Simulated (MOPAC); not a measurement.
## Energy and gradient calculation, with input and output: C₂H₈OSi

C₂H₈OSi, SMILES COC[SiH3], computed with PM6, closed shell (MOPAC 23.2.5).

The geometry comes from this level: GFN2-xTB.

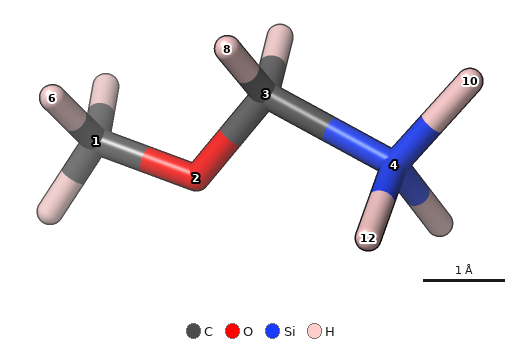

*The structure as given in the input (stick view, seen at a tilt; atoms are numbered from 1 in the order of the input).*

Bond lengths as drawn: C–H 1.09 to 1.10 Å, C–O 1.40 to 1.41 Å, C–Si 1.90 Å and H–Si 1.46 to 1.47 Å.

### The input (calc.mop)
```
PM6 1SCF BONDS GRADIENTS DISP AUX(PRECISION=6) THREADS=1
C2H8OSi, PM6

C     -0.253120 1     1.955680 1     0.335510 1
O      0.161330 1     0.637980 1     0.572890 1
C     -0.185620 1    -0.257570 1    -0.464560 1
Si     0.474390 1    -1.956410 1     0.089570 1
H     -1.344890 1     2.016980 1     0.235580 1
H      0.203170 1     2.356980 1    -0.579300 1
H      0.067070 1     2.548060 1     1.190810 1
H      0.259980 1     0.072920 1    -1.414180 1
H     -1.275180 1    -0.261100 1    -0.612540 1
H      0.134570 1    -2.930810 1    -0.952640 1
H     -0.165580 1    -2.317770 1     1.351960 1
H      1.923860 1    -1.864950 1     0.246900 1
```

Launch command:
```bash
mopac calc.mop
```

### The program's output
```
MOPAC v23.2.5
PM6 CALCULATION RESULTS

 *  PM6        - The PM6 Hamiltonian to be used
 *  1SCF       - DO 1 SCF AND THEN STOP
 *  THREADS=1  - MULTI-THREADING NOT USED
 *  AUX        - OUTPUT AUXILIARY INFORMATION
 *  GRADIENTS  - ALL GRADIENTS TO BE PRINTED
 *  DISP       - PRINT DISPERSION AND HYDROGEN BOND ENERGIES
 *  BONDS      - FINAL BOND-ORDER MATRIX TO BE PRINTED
PM6 1SCF BONDS GRADIENTS DISP AUX(PRECISION=6) THREADS=1
 C2H8OSi, PM6

   ATOM   CHEMICAL          X               Y               Z
  NUMBER   SYMBOL      (ANGSTROMS)     (ANGSTROMS)     (ANGSTROMS)

     1       C         -0.25312000  *   1.95568000  *   0.33551000  *
     2       O          0.16133000  *   0.63798000  *   0.57289000  *
     3       C         -0.18562000  *  -0.25757000  *  -0.46456000  *
     4      Si          0.47439000  *  -1.95641000  *   0.08957000  *
     5       H         -1.34489000  *   2.01698000  *   0.23558000  *
     6       H          0.20317000  *   2.35698000  *  -0.57930000  *
     7       H          0.06707000  *   2.54806000  *   1.19081000  *
     8       H          0.25998000  *   0.07292000  *  -1.41418000  *
     9       H         -1.27518000  *  -0.26110000  *  -0.61254000  *
    10       H          0.13457000  *  -2.93081000  *  -0.95264000  *
    11       H         -0.16558000  *  -2.31777000  *   1.35196000  *
    12       H          1.92386000  *  -1.86495000  *   0.24690000  *

          CARTESIAN COORDINATES

    NO.       ATOM           X           Y           Z

     1         C         -0.2531      1.9557      0.3355
     2         O          0.1613      0.6380      0.5729
     3         C         -0.1856     -0.2576     -0.4646
     4        Si          0.4744     -1.9564      0.0896
     5         H         -1.3449      2.0170      0.2356
     6         H          0.2032      2.3570     -0.5793
     7         H          0.0671      2.5481      1.1908
     8         H          0.2600      0.0729     -1.4142
     9         H         -1.2752     -0.2611     -0.6125
    10         H          0.1346     -2.9308     -0.9526
    11         H         -0.1656     -2.3178      1.3520
    12         H          1.9239     -1.8650      0.2469

           Empirical Formula: C2 H8 O Si  =    12 atoms

      MOLECULAR POINT GROUP   :   Cs

      RHF CALCULATION, NO. OF DOUBLY OCCUPIED LEVELS = 13

 -------------------------------------------------------------------------------
 PM6 1SCF BONDS GRADIENTS DISP AUX(PRECISION=6) THREADS=1
 C2H8OSi, PM6

     1SCF WAS SPECIFIED, SO BFGS WAS NOT USED
     SCF FIELD WAS ACHIEVED

                              PM6 CALCULATION

          FINAL HEAT OF FORMATION =        -34.96301 KCAL/MOL =    -146.28525 KJ/MOL

          TOTAL ENERGY            =     -16548.92349 KCAL/MOL = ELECTRONIC ENERGY + CORE-CORE REPULSION
          ENERGY OF ATOMS         =      16513.96047 KCAL/MOL
                              SUM =        -34.96301 KCAL/MOL
          DISPERSION ENERGY       =          0.00000 KCAL/MOL
                              SUM =        -34.96301 KCAL/MOL = FINAL HEAT OF FORMATION

          TOTAL ENERGY            =       -717.62924 EV
          ELECTRONIC ENERGY       =      -2388.02020 EV
          CORE-CORE REPULSION     =       1670.39095 EV
          COSMO AREA              =        128.68 SQUARE ANGSTROMS
          COSMO VOLUME            =        117.03 CUBIC ANGSTROMS

          GRADIENT NORM           =         61.82227          =       17.84655 PER ATOM
          IONIZATION POTENTIAL    =          9.561061 EV
          HOMO LUMO ENERGIES (EV) =         -9.561  0.388
          NO. OF FILLED LEVELS    =         13
          MOLECULAR WEIGHT        =         76.1701         POINT GROUP:  Cs

          MOLECULAR DIMENSIONS (Angstroms)

            Atom       Atom       Distance
            H    10    H     7     5.88362
            H     5    H    12     3.52767
            H    11    H     6     3.36918

          SCF CALCULATIONS        =          1

          WALL-CLOCK TIME         =      0.016 SECONDS
          COMPUTATION TIME        =      0.014 SECONDS

          LARGEST ATOMIC GRADIENTS

          Atom     Label                     Cartesian Gradients           Cartesian Coordinates       |Gradient|
                                           X          Y          Z        X          Y          Z

             1       C                  15.144    -33.830     14.921   -0.25312    1.95568    0.33551     39.955
             2       O                 -16.218      3.394    -29.517    0.16133    0.63798    0.57289     33.850
             3       C                   3.188     21.671     15.246   -0.18562   -0.25757   -0.46456     26.688
             9       H                   8.311      0.281      1.437   -1.27518   -0.26110   -0.61254      8.439
             8       H                  -3.175     -2.241      7.389    0.25998    0.07292   -1.41418      8.349
            11       H                   2.750      4.602     -5.999   -0.16558   -2.31777    1.35196      8.046
            12       H                  -7.657      2.360     -0.506    1.92386   -1.86495    0.24690      8.028
             7       H                  -3.723      2.943     -5.852    0.06707    2.54806    1.19081      7.535
            10       H                   1.735      2.917      4.481    0.13457   -2.93081   -0.95264      5.621
             5       H                   1.205      0.029     -1.407   -1.34489    2.01698    0.23558      1.853

       FINAL  POINT  AND  DERIVATIVES

   PARAMETER     ATOM    TYPE            VALUE        GRADIENT
      1          1  C    CARTESIAN X    -0.253120     15.143627  KCAL/ANGSTROM
      2          1  C    CARTESIAN Y     1.955680    -33.829755  KCAL/ANGSTROM
      3          1  C    CARTESIAN Z     0.335510     14.920925  KCAL/ANGSTROM
      4          2  O    CARTESIAN X     0.161330    -16.218241  KCAL/ANGSTROM
      5          2  O    CARTESIAN Y     0.637980      3.394098  KCAL/ANGSTROM
      6          2  O    CARTESIAN Z     0.572890    -29.517326  KCAL/ANGSTROM
      7          3  C    CARTESIAN X    -0.185620      3.188265  KCAL/ANGSTROM
      8          3  C    CARTESIAN Y    -0.257570     21.671024  KCAL/ANGSTROM
      9          3  C    CARTESIAN Z    -0.464560     15.246399  KCAL/ANGSTROM
     10          4 Si    CARTESIAN X     0.474390      0.121820  KCAL/ANGSTROM
     11          4 Si    CARTESIAN Y    -1.956410     -1.515657  KCAL/ANGSTROM
     12          4 Si    CARTESIAN Z     0.089570     -0.272492  KCAL/ANGSTROM
     13          5  H    CARTESIAN X    -1.344890      1.204901  KCAL/ANGSTROM
     14          5  H    CARTESIAN Y     2.016980      0.029411  KCAL/ANGSTROM
     15          5  H    CARTESIAN Z     0.235580     -1.406878  KCAL/ANGSTROM
     16          6  H    CARTESIAN X     0.203170     -1.681707  KCAL/ANGSTROM
     17          6  H    CARTESIAN Y     2.356980     -0.611368  KCAL/ANGSTROM
     18          6  H    CARTESIAN Z    -0.579300      0.080020  KCAL/ANGSTROM
     19          7  H    CARTESIAN X     0.067070     -3.723487  KCAL/ANGSTROM
     20          7  H    CARTESIAN Y     2.548060      2.943438  KCAL/ANGSTROM
     21          7  H    CARTESIAN Z     1.190810     -5.852261  KCAL/ANGSTROM
     22          8  H    CARTESIAN X     0.259980     -3.174855  KCAL/ANGSTROM
     23          8  H    CARTESIAN Y     0.072920     -2.241250  KCAL/ANGSTROM
     24          8  H    CARTESIAN Z    -1.414180      7.389357  KCAL/ANGSTROM
     25          9  H    CARTESIAN X    -1.275180      8.310946  KCAL/ANGSTROM
     26          9  H    CARTESIAN Y    -0.261100      0.280996  KCAL/ANGSTROM
     27          9  H    CARTESIAN Z    -0.612540      1.436884  KCAL/ANGSTROM
     28         10  H    CARTESIAN X     0.134570      1.735390  KCAL/ANGSTROM
     29         10  H    CARTESIAN Y    -2.930810      2.916979  KCAL/ANGSTROM
     30         10  H    CARTESIAN Z    -0.952640      4.480798  KCAL/ANGSTROM
     31         11  H    CARTESIAN X    -0.165580      2.749954  KCAL/ANGSTROM
     32         11  H    CARTESIAN Y    -2.317770      4.602074  KCAL/ANGSTROM
     33         11  H    CARTESIAN Z     1.351960     -5.999070  KCAL/ANGSTROM
     34         12  H    CARTESIAN X     1.923860     -7.656614  KCAL/ANGSTROM
     35         12  H    CARTESIAN Y    -1.864950      2.360009  KCAL/ANGSTROM
     36         12  H    CARTESIAN Z     0.246900     -0.506355  KCAL/ANGSTROM

   ATOM   CHEMICAL          X               Y               Z
  NUMBER   SYMBOL      (ANGSTROMS)     (ANGSTROMS)     (ANGSTROMS)

     1       C         -0.25312000  *   1.95568000  *   0.33551000  *
     2       O          0.16133000  *   0.63798000  *   0.57289000  *
     3       C         -0.18562000  *  -0.25757000  *  -0.46456000  *
     4      Si          0.47439000  *  -1.95641000  *   0.08957000  *
     5       H         -1.34489000  *   2.01698000  *   0.23558000  *
     6       H          0.20317000  *   2.35698000  *  -0.57930000  *
     7       H          0.06707000  *   2.54806000  *   1.19081000  *
     8       H          0.25998000  *   0.07292000  *  -1.41418000  *
     9       H         -1.27518000  *  -0.26110000  *  -0.61254000  *
    10       H          0.13457000  *  -2.93081000  *  -0.95264000  *
    11       H         -0.16558000  *  -2.31777000  *   1.35196000  *
    12       H          1.92386000  *  -1.86495000  *   0.24690000  *

                             CARTESIAN COORDINATES

   1    C       -0.253120000     1.955680000     0.335510000
   2    O        0.161330000     0.637980000     0.572890000
   3    C       -0.185620000    -0.257570000    -0.464560000
   4   Si        0.474390000    -1.956410000     0.089570000
   5    H       -1.344890000     2.016980000     0.235580000
   6    H        0.203170000     2.356980000    -0.579300000
   7    H        0.067070000     2.548060000     1.190810000
   8    H        0.259980000     0.072920000    -1.414180000
   9    H       -1.275180000    -0.261100000    -0.612540000
  10    H        0.134570000    -2.930810000    -0.952640000
  11    H       -0.165580000    -2.317770000     1.351960000
  12    H        1.923860000    -1.864950000     0.246900000

           Empirical Formula: C2 H8 O Si  =    12 atoms

      MOLECULAR POINT GROUP   :   Cs

                  EIGENVALUES
 -30.17329 -25.41126 -23.29606 -18.40406 -16.88830 -16.26211 -15.17863 -13.57788
 -12.14943 -11.57983 -11.37653 -10.57459  -9.56106   0.38821   1.03751   1.04610
   1.43348   1.76435   2.66544   3.00801   4.32074   4.63407   4.76778   4.81991
   5.54714   5.62411   5.71038   6.13972   6.21073

              NET ATOMIC CHARGES AND DIPOLE CONTRIBUTIONS

  ATOM NO.   TYPE          CHARGE      No. of ELECS.   s-Pop       p-Pop       d-Pop
    1          C          -0.195076        4.1951     1.08770     3.10737
    2          O          -0.384863        6.3849     1.83302     4.55184
    3          C          -0.351661        4.3517     1.10349     3.24817
    4         Si           0.281181        3.7188     1.20633     1.94022     0.57227
    5          H           0.117380        0.8826     0.88262
    6          H           0.117383        0.8826     0.88262
    7          H           0.148331        0.8517     0.85167
    8          H           0.143518        0.8565     0.85648
    9          H           0.143489        0.8565     0.85651
   10          H          -0.009889        1.0099     1.00989
   11          H          -0.004856        1.0049     1.00486
   12          H          -0.004936        1.0049     1.00494
 DIPOLE           X         Y         Z       TOTAL
 POINT-CHG.    -0.451    -0.830    -1.202     1.529
 HYBRID        -0.375     1.158    -0.232     1.239
 SUM           -0.825     0.329    -1.435     1.687

          ATOMIC ORBITAL ELECTRON POPULATIONS

     Atom    s        px        py        pz      x^2-y^2     xz        z^2       yz        xy
    1  C   1.08770   1.10955   0.86087   1.13696
    2  O   1.83302   1.82566   1.23522   1.49097
    3  C   1.10349   1.14385   1.10490   0.99942
    4 Si   1.20633   0.70178   0.53479   0.70365   0.16926   0.07789   0.11352   0.15599   0.05560
    5  H   0.88262
    6  H   0.88262
    7  H   0.85167
    8  H   0.85648
    9  H   0.85651
   10  H   1.00989
   11  H   1.00486
   12  H   1.00494

          BONDING CONTRIBUTION OF EACH M.O.

  1.3279  1.9038  1.4883  1.6617  1.9773  1.4515  1.6367  1.9698  1.5919  2.0721
  2.0600  1.7549  0.6505 -0.3206 -0.1852 -0.4665 -0.2198 -0.0897 -1.9403 -1.5114
 -1.6222 -1.8001 -1.7943 -1.7548 -1.9712 -1.9806 -1.9826 -1.9578 -1.9491

            (VALENCIES)   BOND ORDERS

     1  C     (3.904)     5  H 0.971     6  H 0.971     7  H 0.962     2  O 0.961     3  C 0.019     4 Si 0.016

     2  O     (2.004)     1  C 0.961     3  C 0.960     4 Si 0.030     5  H 0.013     6  H 0.013     8  H 0.011
                          9  H 0.011

     3  C     (3.820)     2  O 0.960     8  H 0.945     9  H 0.945     4 Si 0.908     1  C 0.019     7  H 0.014

     4 Si     (3.908)    11  H 0.973    12  H 0.973    10  H 0.969     3  C 0.908     2  O 0.030     8  H 0.020
                          9  H 0.020     1  C 0.016

     5  H     (0.986)     1  C 0.971     2  O 0.013

     6  H     (0.986)     1  C 0.971     2  O 0.013

     7  H     (0.978)     1  C 0.962     3  C 0.014

     8  H     (0.979)     3  C 0.945     4 Si 0.020     2  O 0.011

     9  H     (0.979)     3  C 0.945     4 Si 0.020     2  O 0.011

    10  H     (1.000)     4 Si 0.969

    11  H     (1.000)     4 Si 0.973

    12  H     (1.000)     4 Si 0.973

 *                    *
 * JOB ENDED NORMALLY *
 *                    *

 TOTAL JOB TIME:             0.03 SECONDS

 == MOPAC DONE ==
```

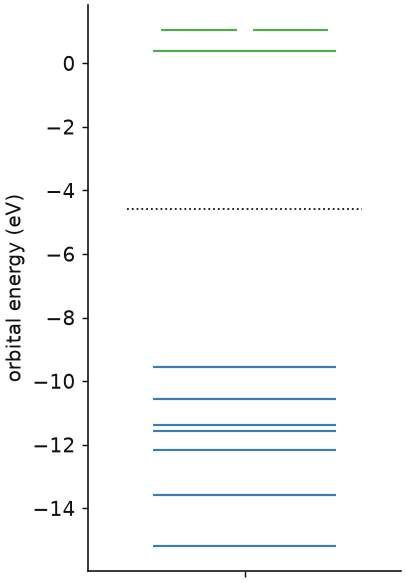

*Orbital energies near the frontier; the dotted line parts filled from empty levels, and levels within 0.02 eV of each other stand side by side.*

Highest filled −9.56 eV, lowest empty 0.39 eV, 9.95 eV apart.

### Summary

```csv
quantity,value
outcome,converged
total energy,−26.372388 hartree
dispersion energy,0.000000 hartree
heat of formation,−34.96 kcal/mol
basis functions,29
largest force,1.733 eV/Å
HOMO,−9.56 eV
LUMO,0.39 eV
dipole moment,1.69 D
hardware,"1 thread of Intel Xeon (Sapphire Rapids), 128 GiB of memory available, shared host"
peak memory,0.07 GiB
```

MOPAC's energies along a path are heats of formation.
